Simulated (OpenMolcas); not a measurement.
**BH2 (SMILES [BH2]): a chain of runs**

Aim: a single-point energy (UHF/6-31G**), then the energy (CASSCF(3,3)/6-31G**), then a single-point energy (CASPT2(3,3)/6-31G**), then a single-point energy (SC-NEVPT2(3,3)/6-31G**), then a single-point energy (MRCI(3,3)/6-31G**) of BH2. 

Program for the calculation: OpenMolcas 26.06.

### Step 1. The system as given

The species is BH2 (3 atoms), meant as a doublet with charge 0. As SMILES, `[BH2]`. The B1–H3 distance was set to 2.898 Å, away from the relaxed value. At this shape a bond of the SMILES string is far longer than usual.

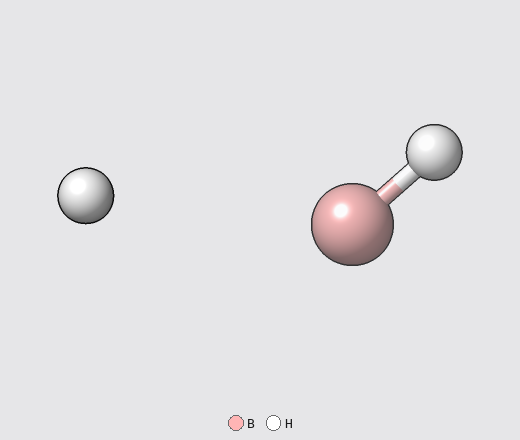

Viewed from a chosen angle; boron pink, hydrogen white.

### Step 2. The energy at UHF/6-31G(d,p) (spherical functions) (run 1)

step1.inp

```
&GATEWAY
BasLib=$CurrDir
Coord
3
bohr
B      2.78058081     1.53650797     1.71221281
H      2.81304631     3.71262208     1.96229917
H     -1.02585672    -1.54785577    -0.73629399
Basis=6-31Gss
Group=NoSym
&SEWARD
&SCF
UHF
Spin=2
Scramble=0.25
PrOrbitals=1 1
```

The basis set 6-31G** is read from a file made from the Basis Set Exchange's data (not shown).

Launch:

```sh
$ export MOLCAS_MEM=1860
$ pymolcas step1.inp > step1.log
```

Output:

```text
--- Start Module: gateway ---
[...]
--- Stop Module: gateway /rc=_RC_ALL_IS_WELL_ ---
--- Start Module: seward ---
[...]
      Basis functions           24
--- Stop Module: seward /rc=_RC_ALL_IS_WELL_ ---
--- Start Module: scf ---
[...]
       Convergence after  26 Iterations
[...]
::    Total SCF energy                                -25.6249269686
[...]
      Total spin, S                                     0.7201873776
[...]
      Total electronic charge=    7.000000
      Total            charge=   -0.000000
[...]
      Dipole Moment (debye):
      Origin of the operator (angstrom)=    1.3169    0.7759    0.8160
                   X=  1.3353E-01               Y=  1.1542E+00               Z=  1.9741E-01           Total=  1.1785E+00
      Quadrupole Moment (debye*angstrom):
[...]
--- Stop Module: scf /rc=_RC_ALL_IS_WELL_ ---
[...]
```

Wall time 2.1 s (1 thread of Arm Neoverse V1, shared host); peak memory 0.37 GiB.

### Step 3. A single-point energy at CASSCF(3,3)/6-31G(d,p) (spherical functions) (run 2)

step2.inp

```
* BH2 CASSCF
>>> EXPORT MOLCAS_PRINT=2

&GATEWAY
  BASLIB=$CurrDir
  COORD
  3
  bohr
  B      2.78058081     1.53650797     1.71221281
  H      2.81304631     3.71262208     1.96229917
  H     -1.02585672    -1.54785577    -0.73629399
  BASIS=6-31Gss
  GROUP=NoSym

&SEWARD

&RASSCF
  FILEORB=$CurrDir/step1.UnaOrb
  SPIN=2
  NACTEL=3 0 0
  INACTIVE=2
  RAS2=3
  ORBLISTING=Nothing
  ORBAPPEAR=Compact
```

The basis set 6-31G** is read from a file made from the Basis Set Exchange's data (not shown).

Launch:

```sh
$ export MOLCAS_MEM=1860
$ pymolcas step2.inp > step2.log
```

Output:

```text
--- Start Module: gateway ---
[...]
--- Stop Module: gateway /rc=_RC_ALL_IS_WELL_ ---
--- Start Module: seward ---
[...]
      Basis functions           24
--- Stop Module: seward /rc=_RC_ALL_IS_WELL_ ---
--- Start Module: rasscf ---
[...]
      Number of active orbitals                  3
[...]
      Spin quantum number                      0.5
[...]
      Active orbitals                            3
[...]
      Number of CSFs                             8
[...]
      Number of root(s) required                 1
[...]
      Convergence after 16 iterations
[...]
      printout of CI-coefficients larger than  0.05 for root  1
      energy=     -25.635795
      conf/sym  111     Coeff  Weight
             1  2u0   0.97258 0.94591
             4  udu   0.06731 0.00453
             8  0u2   0.21308 0.04540
      Natural orbitals and occupation numbers for root  1
      sym 1:   1.899370   1.000031   0.100600
      ************************************************************************************************************************
      *                                                    Final results                                                     *
[...]
::    RASSCF root number  1 Total energy:    -25.63579528
[...]
      Total electronic charge=    7.000000
      Total            charge=   -0.000000
[...]
      Dipole Moment (debye):
      Origin of the operator (angstrom)=    1.3169    0.7759    0.8160
                   X=  8.3137E-02               Y=  1.3874E+00               Z=  1.9421E-01           Total=  1.4034E+00
      Quadrupole Moment (debye*angstrom):
[...]
--- Stop Module: rasscf /rc=_RC_ALL_IS_WELL_ ---
[...]
```

It took 1.9 s on 1 thread of Arm Neoverse V1, shared host; peak memory 0.37 GiB.

### Step 4. A single-point energy at CASPT2(3,3)/6-31G(d,p) (spherical functions) (run 3)

step3.inp

```
* BH2 CASPT2
&GATEWAY
BASLIB
$CurrDir
COORD
3
bohr
B      2.78058081     1.53650797     1.71221281
H      2.81304631     3.71262208     1.96229917
H     -1.02585672    -1.54785577    -0.73629399
BASIS
6-31Gss
GROUP
NoSym
&SEWARD
&RASSCF
FILEORB
$CurrDir/step2.RasOrb
SPIN
2
NACTEL
3 0 0
INACTIVE
2
RAS2
3
ORBLISTING
Nothing
ORBAPPEAR
Compact
&CASPT2
IMAGINARY
0.1
FROZEN
1
```

The basis set 6-31G** is read from a file made from the Basis Set Exchange's data (not shown).

Launch:

```sh
$ export MOLCAS_MEM=1860
$ pymolcas step3.inp > step3.log
```

Output:

```text
--- Start Module: gateway ---
[...]
--- Stop Module: gateway /rc=_RC_ALL_IS_WELL_ ---
[...]
      Basis functions           24
[...]
--- Start Module: rasscf ---
[...]
      Number of active orbitals                  3
[...]
      Spin quantum number                      0.5
[...]
      Active orbitals                            3
[...]
      Number of CSFs                             8
[...]
      Number of root(s) required                 1
[...]
      Convergence after  4 iterations
[...]
      printout of CI-coefficients larger than  0.05 for root  1
      energy=     -25.635795
      conf/sym  111     Coeff  Weight
             1  2u0   0.97258 0.94591
             4  udu   0.06731 0.00453
             8  0u2   0.21308 0.04540
      Natural orbitals and occupation numbers for root  1
      sym 1:   1.899368   1.000031   0.100601
      ************************************************************************************************************************
      *                                                    Final results                                                     *
[...]
::    RASSCF root number  1 Total energy:    -25.63579528
[...]
      Total electronic charge=    7.000000
      Total            charge=   -0.000000
[...]
      Dipole Moment (debye):
      Origin of the operator (angstrom)=    1.3169    0.7759    0.8160
                   X=  8.3118E-02               Y=  1.3873E+00               Z=  1.9420E-01           Total=  1.4033E+00
      Quadrupole Moment (debye*angstrom):
[...]
--- Stop Module: rasscf /rc=_RC_ALL_IS_WELL_ ---
--- Start Module: caspt2 ---
[...]
 ###    WARNING: User changed nr of frozen orbitals.                         ###
 ###############################################################################
[...]
      E2 (Variational):          -0.0471200856
      Total energy:             -25.6829153634
[...]
      Reference weight:           0.98051
[...]
::    CASPT2 Root  1     Total energy:    -25.68291536
[...]
--- Stop Module: caspt2 /rc=_RC_ALL_IS_WELL_ ---
[...]
```

Run time: 1.8 s. Hardware: 1 thread of Arm Neoverse V1, shared host; peak memory 0.37 GiB.

### Step 5. A single-point energy at SC-NEVPT2(3,3)/6-31G(d,p) (spherical functions) (run 4)

step4.input

```
* BH2 NEVPT2

&GATEWAY
 BasLib
 $CurrDir
 Coord
 3
 bohr
 B      2.78058081     1.53650797     1.71221281
 H      2.81304631     3.71262208     1.96229917
 H     -1.02585672    -1.54785577    -0.73629399
 Basis
 6-31Gss
 Group
 NoSym

&SEWARD

&RASSCF
 FileOrb
 $CurrDir/step2.RasOrb
 Spin
 2
 Nactel
 3 0 0
 Inactive
 2
 Ras2
 3
 OrbListing
 Nothing
 OrbAppear
 Compact

&CASPT2
 SC-NEVPT2
 Frozen
 1
```

The basis set 6-31G** is read from a file made from the Basis Set Exchange's data (not shown).

Launch:

```sh
$ export MOLCAS_MEM=1860
$ pymolcas step4.input > step4.log
```

Output:

```text
--- Start Module: gateway ---
[...]
--- Stop Module: gateway /rc=_RC_ALL_IS_WELL_ ---
[...]
      Basis functions           24
[...]
--- Start Module: rasscf ---
[...]
      Number of active orbitals                  3
[...]
      Spin quantum number                      0.5
[...]
      Active orbitals                            3
[...]
      Number of CSFs                             8
[...]
      Number of root(s) required                 1
[...]
      Convergence after  4 iterations
[...]
      printout of CI-coefficients larger than  0.05 for root  1
      energy=     -25.635795
      conf/sym  111     Coeff  Weight
             1  2u0   0.97258 0.94591
             4  udu   0.06731 0.00453
             8  0u2   0.21308 0.04540
      Natural orbitals and occupation numbers for root  1
      sym 1:   1.899368   1.000031   0.100601
      ************************************************************************************************************************
      *                                                    Final results                                                     *
[...]
::    RASSCF root number  1 Total energy:    -25.63579528
[...]
      Total electronic charge=    7.000000
      Total            charge=   -0.000000
[...]
      Dipole Moment (debye):
      Origin of the operator (angstrom)=    1.3169    0.7759    0.8160
                   X=  8.3118E-02               Y=  1.3873E+00               Z=  1.9420E-01           Total=  1.4033E+00
      Quadrupole Moment (debye*angstrom):
[...]
--- Stop Module: rasscf /rc=_RC_ALL_IS_WELL_ ---
--- Start Module: caspt2 ---
[...]
 ###    WARNING: User changed nr of frozen orbitals.                         ###
 ###############################################################################
[...]
      E2 (Variational):          -0.0438926024
[...]
      E2 (Variational):          -0.0438736405
      Total energy:             -25.6796689183
[...]
      Reference weight:           0.98380
[...]
::    SC-NEVPT2 Root  1     Total energy:    -25.67966892
[...]
--- Stop Module: caspt2 /rc=_RC_ALL_IS_WELL_ ---
[...]
```

Wall time 1.8 s (1 thread of Arm Neoverse V1, shared host); peak memory 0.37 GiB.

### Step 6. The energy at MRCI(3,3)/6-31G(d,p) (spherical functions) (run 5)

step5.input

```
&GATEWAY
  BasLib = $CurrDir
  Coord
  3
  bohr
  B      2.78058081     1.53650797     1.71221281
  H      2.81304631     3.71262208     1.96229917
  H     -1.02585672    -1.54785577    -0.73629399
  Basis = 6-31Gss
  Group = NoSym

&SEWARD

&RASSCF
  FileOrb = $CurrDir/step2.RasOrb
  Spin = 2
  Nactel = 3 0 0
  Inactive = 2
  Ras2 = 3
  OrbListing = Nothing
  OrbAppear = Compact

&MOTRA
  LumOrb
  Frozen = 1

&GUGA
  Electrons = 5
  Spin = 2
  Inactive = 1
  Active = 3
  CIAll = 1

&MRCI
  SDCI
```

The basis set 6-31G** is read from a file made from the Basis Set Exchange's data (not shown).

Launch:

```sh
$ export MOLCAS_MEM=1860
$ pymolcas step5.input > step5.log
```

Output:

```text
--- Start Module: gateway ---
[...]
--- Stop Module: gateway /rc=_RC_ALL_IS_WELL_ ---
[...]
      Basis functions           24
[...]
      Number of active orbitals                  3
[...]
      Spin quantum number                      0.5
[...]
      Active orbitals                            3
[...]
      Number of CSFs                             8
[...]
      Number of root(s) required                 1
[...]
      Convergence after  4 iterations
[...]
      printout of CI-coefficients larger than  0.05 for root  1
      energy=     -25.635795
      conf/sym  111     Coeff  Weight
             1  2u0   0.97258 0.94591
             4  udu   0.06731 0.00453
             8  0u2   0.21308 0.04540
      Natural orbitals and occupation numbers for root  1
      sym 1:   1.899368   1.000031   0.100601
      ************************************************************************************************************************
      *                                                    Final results                                                     *
[...]
::    RASSCF root number  1 Total energy:    -25.63579528
[...]
      Dipole Moment (debye):
      Origin of the operator (angstrom)=    1.3169    0.7759    0.8160
                   X=  8.3118E-02               Y=  1.3873E+00               Z=  1.9420E-01           Total=  1.4033E+00
      Quadrupole Moment (debye*angstrom):
[...]
      *** WARNING: Default frozen orbitals is overwritten by user input.
      *** Default values:   1
[...]
--- Start Module: guga ---
[...]
--- Stop Module: guga /rc=_RC_ALL_IS_WELL_ ---
--- Start Module: mrci ---
[...]
       (But an ACPF correction will be computed)
       USE THE DEFAULT ACPF G-VALUE GFAC=  0.40000000000000002
[...]
                      CI ENERGY:   -25.70041817
[...]
                ACPF CORRECTION:    -0.00201736
[...]
      Total electronic charge=    7.000000
      Total            charge=    0.000000
[...]
     ACPF CORRECTION:     -0.00201736
[...]
  CI State   1     Total energy:    -25.70041817     QDav:     -0.00343372     QACPF:     -0.00201736
[...]
--- Stop Module: mrci /rc=_RC_ALL_IS_WELL_ ---
[...]
```

It took 2 s on 1 thread of Arm Neoverse V1, shared host; peak memory 0.37 GiB.

### Step 7. Summary of results

| quantity | value |
| --- | --- |
| run 1, UHF/6-31G**: total energy | -25.62493 Eh |
| run 1, UHF/6-31G**: dipole moment | 1.18 D |
| run 1, UHF/6-31G**: HOMO energy (highest over α and β) | -9.82 eV |
| run 1, UHF/6-31G**: LUMO energy (lowest over α and β) | 2.32 eV |
| run 1, UHF/6-31G**: ⟨S²⟩ | 1.239 |
| run 2, CASSCF(3,3)/6-31G**: total energy | -25.63580 Eh |
| run 2, CASSCF(3,3)/6-31G**: dipole moment (CASSCF density) | 1.40 D |
| run 3, CASPT2(3,3)/6-31G**: total energy | -25.68292 Eh |
| run 3, CASPT2(3,3)/6-31G**: dipole moment (CASSCF density) | 1.40 D |
| run 4, SC-NEVPT2(3,3)/6-31G**: total energy | -25.67967 Eh |
| run 4, SC-NEVPT2(3,3)/6-31G**: dipole moment (CASSCF density) | 1.40 D |
| run 5, MRCI(3,3)/6-31G**: total energy | -25.70042 Eh |
| run 5, MRCI(3,3)/6-31G**: dipole moment (CASSCF density) | 1.40 D |

⟨S²⟩ (run 1, UHF/6-31G**) is 1.24 where a pure doublet has 0.75: the reference is spin-contaminated. Mulliken charges (run 3, CASPT2(3,3)/6-31G**) of the CASSCF density run from -0.12 on H2 to +0.13 on B1; they depend strongly on the basis. Mulliken charges (run 5, MRCI(3,3)/6-31G**) of the CASSCF density run from -0.12 on H2 to +0.13 on B1; they depend strongly on the basis.
